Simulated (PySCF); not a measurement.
Run report: C₂H₅S, excited-state calculation

The run: excited-state calculation of C₂H₅S, multiplicity 2. Method and program: CIS/6-311G**, UHF (PySCF 2.14.0).

The geometry comes from this level: GFN2-xTB.

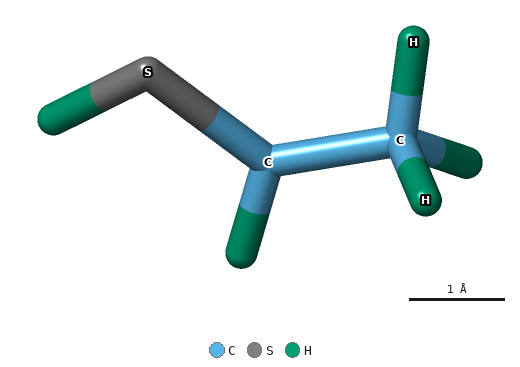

The input geometry (stick view, seen at a tilt).

### Input (input.py)
```python
from pyscf import gto, tdscf

mol = gto.Mole()
mol.atom = 'mol.xyz'
mol.basis = '6-311g**'
mol.max_memory = 1860
mol.verbose = 3
mol.spin = 1
mol.build()

mf = mol.UHF()
mf.conv_tol = 1e-10
mf.kernel()
if not mf.converged:
    mf = mf.newton().run(mf.mo_coeff, mf.mo_occ)

energy = mf.e_tot
print('Final energy', energy)

td = tdscf.TDA(mf)
td.nstates = 3
td.kernel()
td.analyze()
roots = td.e * 27.211386
osc = td.oscillator_strength()
print('state   eV      nm      f')
for i, (w, f) in enumerate(zip(roots, osc), 1):
    print('%3d %9.4f %8.1f %9.5f' % (i, w, 1239.842 / w, f))
```

### File mol.xyz
```
8
C2H5S
C     -0.536270     0.815100    -0.374440
C      0.000820    -0.503970     0.026670
S      1.290910    -0.560220     1.178140
H     -1.584510     0.720560    -0.659330
H     -0.002500     1.235360    -1.235850
H     -0.453840     1.524320     0.446660
H     -0.080980    -1.341030    -0.643090
H      1.366380    -1.890110     1.261240
```

Launched with:
```bash
OMP_NUM_THREADS=1 python input.py
```

### What the program printed
```
WARN: HOMO -0.0645988012387284 >= LUMO -0.0645988012387284

converged SCF energy = -476.158398708976  <S^2> = 0.7655069  2S+1 = 2.0154472
Final energy -476.15839870897565
Excitation energies (eV)
[4.70946455 5.98996067 6.43239653]

** Excitation energies and oscillator strengths **
state   eV      nm      f
  1    4.7095    263.3   0.00066
  2    5.9900    207.0   0.00491
  3    6.4324    192.7   0.01039
```

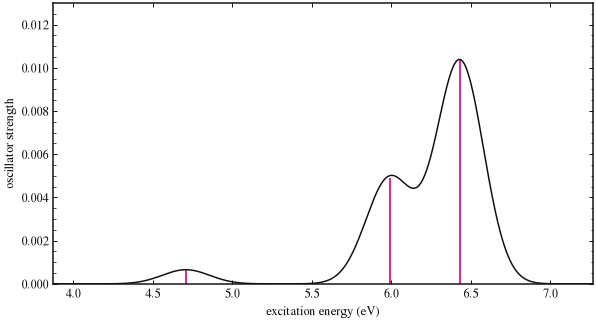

Computed excitations as sticks (degenerate states added up, dark ones marked on the axis), with a Gaussian envelope of 0.35 eV full width at half maximum, scaled to the tallest. Of the 3 states the lowest lies at 4.71 eV (f = 0.001); the strongest line is at 6.43 eV, or 193 nm (f = 0.010).

### Summary

- outcome: converged
- total energy: −476.158399 hartree
- basis functions: 92
- ⟨S²⟩: 0.766
- lowest excitation: 4.71 eV
- hardware: 1 thread of Arm Neoverse V2, 24 GiB of memory available, shared host
- wall time: 26 s
- peak memory: 0.23 GiB
